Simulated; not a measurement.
# Molecular dynamics of BH5SeS (part 1 of 3)

BH5SeS, computed with UKS PBE/def2-SVP.

It belongs to a series of runs on one base structure; here: dynamics from the highest image of the converged band.

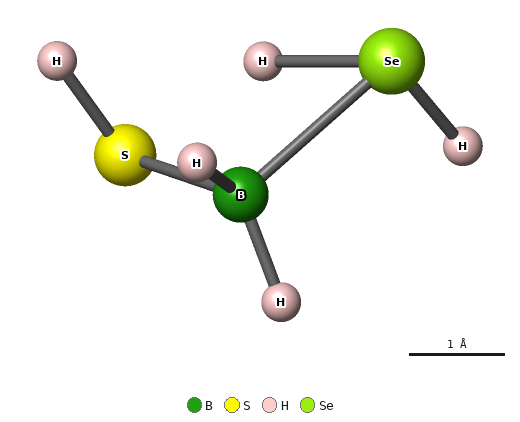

Fig. 1: The starting structure (ball-and-stick view, seen at a tilt).

Input file:
```yaml
crystal:
  periodic: [false, false, false]
  atoms:
    - { symbol: B, position_ang: [-0.651402, -0.471487, -0.171524] }
    - { symbol: S, position_ang: [0.959468, -0.192877, -1.291675] }
    - { symbol: H, position_ang: [-0.680008, -1.619095, 0.226475] }
    - { symbol: H, position_ang: [-1.655307, -0.007473, -0.677213] }
    - { symbol: H, position_ang: [1.007425, 0.750791, 0.18992] }
    - { symbol: Se, position_ang: [-0.132213, 0.835664, 1.480988] }
    - { symbol: H, position_ang: [0.509104, 0.875344, -2.009224] }
    - { symbol: H, position_ang: [0.642936, -0.170865, 2.252154] }
magnetization:
  spin_polarized: true
basis:
  gaussian: { orbitals: def2-SVP }
hamiltonian:
  xc: pbe
md:
  timestep: 0.5
  n_steps: 200
  ensemble: nve
  temperature: 100.0
  initial_velocities: maxwell_boltzmann
  seed: 4227
```

Command:
```bash
dft run input.yaml --threads 2 --pin off --max-ram 3072MiB --backend cpu --events-out ev --progress --plain --runs-dir out
```

The program's output:
```
Engine: dft, x86_64-unknown-linux-gnu
Functional definition: PBE
  parameter kappa = 0.804
  parameter beta = 0.06672455060314922
  exchange = pbe_x(kappa = kappa, mu = beta*pi^2/3)
  correlation = pbe_c(beta = beta)
995 factors; their error is unknown
mean field evaluation 1: about -76911.0929 eV, gradient 2.4e1 eV
mean field evaluation 2: about -76905.9177 eV, gradient 3.5e1 eV
mean field evaluation 4: about -76914.8089 eV, gradient 2.7e0 eV
mean field evaluation 8: about -76914.8561 eV, gradient 3.9e-2 eV
mean field evaluation 16: about -76914.7380 eV, gradient 2.4e-5 eV
mean field -76914.73804635 eV, -2826.5644885213 hartree, gradient 2.4e-5 eV, S^2 0.000000; 0 other end points of the search recorded, 0 dependent functions left out
the calculation of the forces begins
reference -76914.73807568 eV, -2826.5644895992 hartree; 30, 30 occupied and 59, 59 virtual orbitals, 995 factors
md step     0: t =     0.00 fs  T =   100.0 K  F+E_penalty+E_count = -76914.73804635 eV  E_kin = 0.077556 eV  conserved = -76914.66049035 eV  (29 SCF iters)
these checks for a lower state are left out or cut short: starts, cluster_reference, orbital_swaps, neighbouring_geometries, increment
995 factors; their error is unknown
mean field -76914.73680583 eV, -2826.5644429330 hartree, gradient 7.8e-5 eV, S^2 0.000000; 0 other end points of the search recorded, 0 dependent functions left out
the calculation of the forces begins
reference -76914.73683515 eV, -2826.5644440107 hartree; 30, 30 occupied and 59, 59 virtual orbitals, 995 factors
md step     1: t =     0.50 fs  T =    98.4 K  F+E_penalty+E_count = -76914.73680583 eV  E_kin = 0.076327 eV  conserved = -76914.66047835 eV  (29 SCF iters)
[... from here on the SCF iterations and repeated set-up lines of each step are left out, up to the last step ...]
md step     2: t =     1.00 fs  T =    93.9 K  F+E_penalty+E_count = -76914.73322255 eV  E_kin = 0.072787 eV  conserved = -76914.66043517 eV  (29 SCF iters)
md step     3: t =     1.50 fs  T =    87.2 K  F+E_penalty+E_count = -76914.72799272 eV  E_kin = 0.067624 eV  conserved = -76914.66036900 eV  (29 SCF iters)
md step     4: t =     2.00 fs  T =    79.8 K  F+E_penalty+E_count = -76914.72216843 eV  E_kin = 0.061872 eV  conserved = -76914.66029603 eV  (29 SCF iters)
md step     5: t =     2.50 fs  T =    73.1 K  F+E_penalty+E_count = -76914.71690416 eV  E_kin = 0.056669 eV  conserved = -76914.66023554 eV  (26 SCF iters)
md step     6: t =     3.00 fs  T =    68.3 K  F+E_penalty+E_count = -76914.71315591 eV  E_kin = 0.052952 eV  conserved = -76914.66020370 eV  (26 SCF iters)
md step     7: t =     3.50 fs  T =    66.0 K  F+E_penalty+E_count = -76914.71142502 eV  E_kin = 0.051216 eV  conserved = -76914.66020908 eV  (26 SCF iters)
md step     8: t =     4.00 fs  T =    66.2 K  F+E_penalty+E_count = -76914.71162922 eV  E_kin = 0.051380 eV  conserved = -76914.66024878 eV  (26 SCF iters)
md step     9: t =     4.50 fs  T =    68.1 K  F+E_penalty+E_count = -76914.71314753 eV  E_kin = 0.052838 eV  conserved = -76914.66030991 eV  (26 SCF iters)
md step    10: t =     5.00 fs  T =    70.5 K  F+E_penalty+E_count = -76914.71501835 eV  E_kin = 0.054644 eV  conserved = -76914.66037417 eV  (28 SCF iters)
md step    11: t =     5.50 fs  T =    71.9 K  F+E_penalty+E_count = -76914.71622022 eV  E_kin = 0.055795 eV  conserved = -76914.66042484 eV  (28 SCF iters)
md step    12: t =     6.00 fs  T =    71.5 K  F+E_penalty+E_count = -76914.71594006 eV  E_kin = 0.055490 eV  conserved = -76914.66044990 eV  (28 SCF iters)
md step    13: t =     6.50 fs  T =    68.7 K  F+E_penalty+E_count = -76914.71376137 eV  E_kin = 0.053316 eV  conserved = -76914.66044551 eV  (28 SCF iters)
md step    14: t =     7.00 fs  T =    63.6 K  F+E_penalty+E_count = -76914.70973215 eV  E_kin = 0.049317 eV  conserved = -76914.66041472 eV  (28 SCF iters)
md step    15: t =     7.50 fs  T =    56.7 K  F+E_penalty+E_count = -76914.70432096 eV  E_kin = 0.043955 eV  conserved = -76914.66036572 eV  (28 SCF iters)
md step    16: t =     8.00 fs  T =    49.0 K  F+E_penalty+E_count = -76914.69829014 eV  E_kin = 0.037981 eV  conserved = -76914.66030930 eV  (26 SCF iters)
md step    17: t =     8.50 fs  T =    41.6 K  F+E_penalty+E_count = -76914.69252569 eV  E_kin = 0.032269 eV  conserved = -76914.66025655 eV  (26 SCF iters)
md step    18: t =     9.00 fs  T =    35.6 K  F+E_penalty+E_count = -76914.68786047 eV  E_kin = 0.027643 eV  conserved = -76914.66021710 eV  (25 SCF iters)
md step    19: t =     9.50 fs  T =    31.9 K  F+E_penalty+E_count = -76914.68491897 eV  E_kin = 0.024721 eV  conserved = -76914.66019799 eV  (25 SCF iters)
md step    20: t =    10.00 fs  T =    30.7 K  F+E_penalty+E_count = -76914.68400385 eV  E_kin = 0.023801 eV  conserved = -76914.66020281 eV  (25 SCF iters)
md step    21: t =    10.50 fs  T =    32.0 K  F+E_penalty+E_count = -76914.68503844 eV  E_kin = 0.024807 eV  conserved = -76914.66023117 eV  (29 SCF iters)
md step    22: t =    11.00 fs  T =    35.2 K  F+E_penalty+E_count = -76914.68757428 eV  E_kin = 0.027296 eV  conserved = -76914.66027837 eV  (25 SCF iters)
md step    23: t =    11.50 fs  T =    39.4 K  F+E_penalty+E_count = -76914.69086677 eV  E_kin = 0.030531 eV  conserved = -76914.66033540 eV  (26 SCF iters)
md step    24: t =    12.00 fs  T =    43.4 K  F+E_penalty+E_count = -76914.69401584 eV  E_kin = 0.033624 eV  conserved = -76914.66039157 eV  (29 SCF iters)
md step    25: t =    12.50 fs  T =    46.0 K  F+E_penalty+E_count = -76914.69614786 eV  E_kin = 0.035714 eV  conserved = -76914.66043379 eV  (29 SCF iters)
md step    26: t =    13.00 fs  T =    46.6 K  F+E_penalty+E_count = -76914.69661588 eV  E_kin = 0.036165 eV  conserved = -76914.66045121 eV  (29 SCF iters)
md step    27: t =    13.50 fs  T =    44.8 K  F+E_penalty+E_count = -76914.69516676 eV  E_kin = 0.034729 eV  conserved = -76914.66043797 eV  (29 SCF iters)
md step    28: t =    14.00 fs  T =    40.8 K  F+E_penalty+E_count = -76914.69202859 eV  E_kin = 0.031633 eV  conserved = -76914.66039580 eV  (29 SCF iters)
md step    29: t =    14.50 fs  T =    35.5 K  F+E_penalty+E_count = -76914.68787893 eV  E_kin = 0.027544 eV  conserved = -76914.66033499 eV  (29 SCF iters)
md step    30: t =    15.00 fs  T =    30.2 K  F+E_penalty+E_count = -76914.68368259 eV  E_kin = 0.023411 eV  conserved = -76914.66027163 eV  (26 SCF iters)
md step    31: t =    15.50 fs  T =    26.1 K  F+E_penalty+E_count = -76914.68043519 eV  E_kin = 0.020211 eV  conserved = -76914.66022407 eV  (26 SCF iters)
md step    32: t =    16.00 fs  T =    24.1 K  F+E_penalty+E_count = -76914.67888214 eV  E_kin = 0.018676 eV  conserved = -76914.66020586 eV  (26 SCF iters)
md step    33: t =    16.50 fs  T =    24.6 K  F+E_penalty+E_count = -76914.67930909 eV  E_kin = 0.019088 eV  conserved = -76914.66022136 eV  (26 SCF iters)
md step    34: t =    17.00 fs  T =    27.3 K  F+E_penalty+E_count = -76914.68147415 eV  E_kin = 0.021210 eV  conserved = -76914.66026438 eV  (25 SCF iters)
md step    35: t =    17.50 fs  T =    31.4 K  F+E_penalty+E_count = -76914.68470200 eV  E_kin = 0.024381 eV  conserved = -76914.66032076 eV  (25 SCF iters)
md step    36: t =    18.00 fs  T =    35.7 K  F+E_penalty+E_count = -76914.68810027 eV  E_kin = 0.027726 eV  conserved = -76914.66037421 eV  (28 SCF iters)
md step    37: t =    18.50 fs  T =    39.2 K  F+E_penalty+E_count = -76914.69081641 eV  E_kin = 0.030406 eV  conserved = -76914.66041079 eV  (28 SCF iters)
md step    38: t =    19.00 fs  T =    41.0 K  F+E_penalty+E_count = -76914.69225594 eV  E_kin = 0.031833 eV  conserved = -76914.66042296 eV  (28 SCF iters)
md step    39: t =    19.50 fs  T =    41.0 K  F+E_penalty+E_count = -76914.69220512 eV  E_kin = 0.031795 eV  conserved = -76914.66040996 eV  (28 SCF iters)
md step    40: t =    20.00 fs  T =    39.3 K  F+E_penalty+E_count = -76914.69084580 eV  E_kin = 0.030469 eV  conserved = -76914.66037728 eV  (28 SCF iters)
md step    41: t =    20.50 fs  T =    36.5 K  F+E_penalty+E_count = -76914.68867779 eV  E_kin = 0.028345 eV  conserved = -76914.66033325 eV  (28 SCF iters)
md step    42: t =    21.00 fs  T =    33.7 K  F+E_penalty+E_count = -76914.68638763 eV  E_kin = 0.026100 eV  conserved = -76914.66028740 eV  (25 SCF iters)
md step    43: t =    21.50 fs  T =    31.5 K  F+E_penalty+E_count = -76914.68469795 eV  E_kin = 0.024450 eV  conserved = -76914.66024836 eV  (29 SCF iters)
md step    44: t =    22.00 fs  T =    31.0 K  F+E_penalty+E_count = -76914.68422802 eV  E_kin = 0.024005 eV  conserved = -76914.66022290 eV  (24 SCF iters)
md step    45: t =    22.50 fs  T =    32.5 K  F+E_penalty+E_count = -76914.68538408 eV  E_kin = 0.025169 eV  conserved = -76914.66021533 eV  (25 SCF iters)
md step    46: t =    23.00 fs  T =    36.2 K  F+E_penalty+E_count = -76914.68828984 eV  E_kin = 0.028063 eV  conserved = -76914.66022704 eV  (26 SCF iters)
md step    47: t =    23.50 fs  T =    41.9 K  F+E_penalty+E_count = -76914.69276368 eV  E_kin = 0.032507 eV  conserved = -76914.66025717 eV  (28 SCF iters)
md step    48: t =    24.00 fs  T =    49.1 K  F+E_penalty+E_count = -76914.69834117 eV  E_kin = 0.038041 eV  conserved = -76914.66029982 eV  (28 SCF iters)
md step    49: t =    24.50 fs  T =    56.7 K  F+E_penalty+E_count = -76914.70435406 eV  E_kin = 0.044005 eV  conserved = -76914.66034861 eV  (27 SCF iters)
md step    50: t =    25.00 fs  T =    64.0 K  F+E_penalty+E_count = -76914.71004659 eV  E_kin = 0.049653 eV  conserved = -76914.66039378 eV  (27 SCF iters)
md step    51: t =    25.50 fs  T =    70.0 K  F+E_penalty+E_count = -76914.71472907 eV  E_kin = 0.054304 eV  conserved = -76914.66042516 eV  (28 SCF iters)
md step    52: t =    26.00 fs  T =    74.1 K  F+E_penalty+E_count = -76914.71793637 eV  E_kin = 0.057502 eV  conserved = -76914.66043457 eV  (28 SCF iters)
md step    53: t =    26.50 fs  T =    76.2 K  F+E_penalty+E_count = -76914.71955396 eV  E_kin = 0.059136 eV  conserved = -76914.66041835 eV  (28 SCF iters)
md step    54: t =    27.00 fs  T =    76.7 K  F+E_penalty+E_count = -76914.71986914 eV  E_kin = 0.059490 eV  conserved = -76914.66037937 eV  (27 SCF iters)
md step    55: t =    27.50 fs  T =    76.3 K  F+E_penalty+E_count = -76914.71951747 eV  E_kin = 0.059189 eV  conserved = -76914.66032869 eV  (27 SCF iters)
md step    56: t =    28.00 fs  T =    76.1 K  F+E_penalty+E_count = -76914.71931731 eV  E_kin = 0.059037 eV  conserved = -76914.66028048 eV  (27 SCF iters)
md step    57: t =    28.50 fs  T =    77.1 K  F+E_penalty+E_count = -76914.72004091 eV  E_kin = 0.059791 eV  conserved = -76914.66024947 eV  (28 SCF iters)
md step    58: t =    29.00 fs  T =    79.9 K  F+E_penalty+E_count = -76914.72218781 eV  E_kin = 0.061943 eV  conserved = -76914.66024473 eV  (28 SCF iters)
md step    59: t =    29.50 fs  T =    84.6 K  F+E_penalty+E_count = -76914.72584437 eV  E_kin = 0.065578 eV  conserved = -76914.66026651 eV  (28 SCF iters)
md step    60: t =    30.00 fs  T =    90.7 K  F+E_penalty+E_count = -76914.73067867 eV  E_kin = 0.070372 eV  conserved = -76914.66030673 eV  (28 SCF iters)
md step    61: t =    30.50 fs  T =    97.6 K  F+E_penalty+E_count = -76914.73606631 eV  E_kin = 0.075715 eV  conserved = -76914.66035158 eV  (28 SCF iters)
md step    62: t =    31.00 fs  T =   104.3 K  F+E_penalty+E_count = -76914.74129794 eV  E_kin = 0.080910 eV  conserved = -76914.66038814 eV  (27 SCF iters)
md step    63: t =    31.50 fs  T =   110.1 K  F+E_penalty+E_count = -76914.74578638 eV  E_kin = 0.085379 eV  conserved = -76914.66040710 eV  (27 SCF iters)
md step    64: t =    32.00 fs  T =   114.5 K  F+E_penalty+E_count = -76914.74921360 eV  E_kin = 0.088808 eV  conserved = -76914.66040556 eV  (28 SCF iters)
md step    65: t =    32.50 fs  T =   117.6 K  F+E_penalty+E_count = -76914.75158096 eV  E_kin = 0.091194 eV  conserved = -76914.66038651 eV  (29 SCF iters)
md step    66: t =    33.00 fs  T =   119.7 K  F+E_penalty+E_count = -76914.75316734 eV  E_kin = 0.092811 eV  conserved = -76914.66035659 eV  (28 SCF iters)
md step    67: t =    33.50 fs  T =   121.3 K  F+E_penalty+E_count = -76914.75442524 eV  E_kin = 0.094100 eV  conserved = -76914.66032479 eV  (28 SCF iters)
md step    68: t =    34.00 fs  T =   123.2 K  F+E_penalty+E_count = -76914.75584849 eV  E_kin = 0.095550 eV  conserved = -76914.66029845 eV  (27 SCF iters)
md step    69: t =    34.50 fs  T =   125.8 K  F+E_penalty+E_count = -76914.75785177 eV  E_kin = 0.097568 eV  conserved = -76914.66028344 eV  (28 SCF iters)
md step    70: t =    35.00 fs  T =   129.5 K  F+E_penalty+E_count = -76914.76067858 eV  E_kin = 0.100396 eV  conserved = -76914.66028212 eV  (28 SCF iters)
md step    71: t =    35.50 fs  T =   134.2 K  F+E_penalty+E_count = -76914.76435489 eV  E_kin = 0.104060 eV  conserved = -76914.66029490 eV  (28 SCF iters)
md step    72: t =    36.00 fs  T =   139.7 K  F+E_penalty+E_count = -76914.76868446 eV  E_kin = 0.108365 eV  conserved = -76914.66031926 eV  (28 SCF iters)
md step    73: t =    36.50 fs  T =   145.6 K  F+E_penalty+E_count = -76914.77328716 eV  E_kin = 0.112936 eV  conserved = -76914.66035094 eV  (27 SCF iters)
md step    74: t =    37.00 fs  T =   151.2 K  F+E_penalty+E_count = -76914.77767077 eV  E_kin = 0.117287 eV  conserved = -76914.66038373 eV  (28 SCF iters)
md step    75: t =    37.50 fs  T =   155.9 K  F+E_penalty+E_count = -76914.78133071 eV  E_kin = 0.120920 eV  conserved = -76914.66041028 eV  (28 SCF iters)
md step    76: t =    38.00 fs  T =   159.2 K  F+E_penalty+E_count = -76914.78386580 eV  E_kin = 0.123442 eV  conserved = -76914.66042349 eV  (28 SCF iters)
md step    77: t =    38.50 fs  T =   160.8 K  F+E_penalty+E_count = -76914.78509188 eV  E_kin = 0.124674 eV  conserved = -76914.66041761 eV  (28 SCF iters)
md step    78: t =    39.00 fs  T =   160.8 K  F+E_penalty+E_count = -76914.78512970 eV  E_kin = 0.124739 eV  conserved = -76914.66039046 eV  (28 SCF iters)
md step    79: t =    39.50 fs  T =   160.0 K  F+E_penalty+E_count = -76914.78443506 eV  E_kin = 0.124090 eV  conserved = -76914.66034501 eV  (28 SCF iters)
md step    80: t =    40.00 fs  T =   159.2 K  F+E_penalty+E_count = -76914.78374550 eV  E_kin = 0.123455 eV  conserved = -76914.66029067 eV  (27 SCF iters)
md step    81: t =    40.50 fs  T =   159.5 K  F+E_penalty+E_count = -76914.78393225 eV  E_kin = 0.123691 eV  conserved = -76914.66024086 eV  (27 SCF iters)
md step    82: t =    41.00 fs  T =   161.9 K  F+E_penalty+E_count = -76914.78578437 eV  E_kin = 0.125574 eV  conserved = -76914.66021064 eV  (26 SCF iters)
md step    83: t =    41.50 fs  T =   167.1 K  F+E_penalty+E_count = -76914.78977835 eV  E_kin = 0.129567 eV  conserved = -76914.66021085 eV  (26 SCF iters)
md step    84: t =    42.00 fs  T =   174.9 K  F+E_penalty+E_count = -76914.79591218 eV  E_kin = 0.135668 eV  conserved = -76914.66024410 eV  (27 SCF iters)
md step    85: t =    42.50 fs  T =   184.9 K  F+E_penalty+E_count = -76914.80366676 eV  E_kin = 0.143363 eV  conserved = -76914.66030347 eV  (27 SCF iters)
md step    86: t =    43.00 fs  T =   195.7 K  F+E_penalty+E_count = -76914.81211528 eV  E_kin = 0.151741 eV  conserved = -76914.66037389 eV  (27 SCF iters)
md step    87: t =    43.50 fs  T =   205.9 K  F+E_penalty+E_count = -76914.82015243 eV  E_kin = 0.159714 eV  conserved = -76914.66043830 eV  (29 SCF iters)
md step    88: t =    44.00 fs  T =   214.4 K  F+E_penalty+E_count = -76914.82676694 eV  E_kin = 0.166286 eV  conserved = -76914.66048067 eV  (26 SCF iters)
md step    89: t =    44.50 fs  T =   220.2 K  F+E_penalty+E_count = -76914.83128621 eV  E_kin = 0.170794 eV  conserved = -76914.66049198 eV  (27 SCF iters)
md step    90: t =    45.00 fs  T =   223.1 K  F+E_penalty+E_count = -76914.83352392 eV  E_kin = 0.173053 eV  conserved = -76914.66047051 eV  (27 SCF iters)
md step    91: t =    45.50 fs  T =   223.6 K  F+E_penalty+E_count = -76914.83380797 eV  E_kin = 0.173386 eV  conserved = -76914.66042215 eV  (27 SCF iters)
md step    92: t =    46.00 fs  T =   222.5 K  F+E_penalty+E_count = -76914.83288969 eV  E_kin = 0.172531 eV  conserved = -76914.66035848 eV  (27 SCF iters)
md step    93: t =    46.50 fs  T =   221.1 K  F+E_penalty+E_count = -76914.83176348 eV  E_kin = 0.171469 eV  conserved = -76914.66029399 eV  (27 SCF iters)
md step    94: t =    47.00 fs  T =   220.7 K  F+E_penalty+E_count = -76914.83143902 eV  E_kin = 0.171196 eV  conserved = -76914.66024311 eV  (27 SCF iters)
md step    95: t =    47.50 fs  T =   222.4 K  F+E_penalty+E_count = -76914.83271459 eV  E_kin = 0.172497 eV  conserved = -76914.66021729 eV  (27 SCF iters)
md step    96: t =    48.00 fs  T =   226.6 K  F+E_penalty+E_count = -76914.83599754 eV  E_kin = 0.175775 eV  conserved = -76914.66022262 eV  (28 SCF iters)
md step    97: t =    48.50 fs  T =   233.3 K  F+E_penalty+E_count = -76914.84120910 eV  E_kin = 0.180951 eV  conserved = -76914.66025860 eV  (28 SCF iters)
md step    98: t =    49.00 fs  T =   241.7 K  F+E_penalty+E_count = -76914.84779257 eV  E_kin = 0.187474 eV  conserved = -76914.66031831 eV  (28 SCF iters)
md step    99: t =    49.50 fs  T =   250.7 K  F+E_penalty+E_count = -76914.85482291 eV  E_kin = 0.194433 eV  conserved = -76914.66038973 eV  (27 SCF iters)
md step   100: t =    50.00 fs  T =   258.8 K  F+E_penalty+E_count = -76914.86119577 eV  E_kin = 0.200738 eV  conserved = -76914.66045823 eV  (28 SCF iters)
md step   101: t =    50.50 fs  T =   264.8 K  F+E_penalty+E_count = -76914.86585806 eV  E_kin = 0.205349 eV  conserved = -76914.66050938 eV  (27 SCF iters)
md step   102: t =    51.00 fs  T =   267.6 K  F+E_penalty+E_count = -76914.86803530 eV  E_kin = 0.207504 eV  conserved = -76914.66053115 eV  (27 SCF iters)
md step   103: t =    51.50 fs  T =   266.8 K  F+E_penalty+E_count = -76914.86741338 eV  E_kin = 0.206895 eV  conserved = -76914.66051843 eV  (27 SCF iters)
md step   104: t =    52.00 fs  T =   262.7 K  F+E_penalty+E_count = -76914.86422756 eV  E_kin = 0.203755 eV  conserved = -76914.66047223 eV  (28 SCF iters)
md step   105: t =    52.50 fs  T =   256.4 K  F+E_penalty+E_count = -76914.85923868 eV  E_kin = 0.198837 eV  conserved = -76914.66040202 eV  (28 SCF iters)
md step   106: t =    53.00 fs  T =   249.2 K  F+E_penalty+E_count = -76914.85358116 eV  E_kin = 0.193258 eV  conserved = -76914.66032343 eV  (28 SCF iters)
md step   107: t =    53.50 fs  T =   242.7 K  F+E_penalty+E_count = -76914.84851104 eV  E_kin = 0.188255 eV  conserved = -76914.66025581 eV  (27 SCF iters)
md step   108: t =    54.00 fs  T =   238.4 K  F+E_penalty+E_count = -76914.84510664 eV  E_kin = 0.184891 eV  conserved = -76914.66021575 eV  (27 SCF iters)
```

Time and hardware: the PBE/def2-SVP dynamics run behind this (8 atoms in its input) needed 3.3 min (wall time) on 2 threads of Intel Xeon 6975P-C (Granite Rapids), with a peak memory of 0.17 GiB. The host was shared, and the program was a development build.
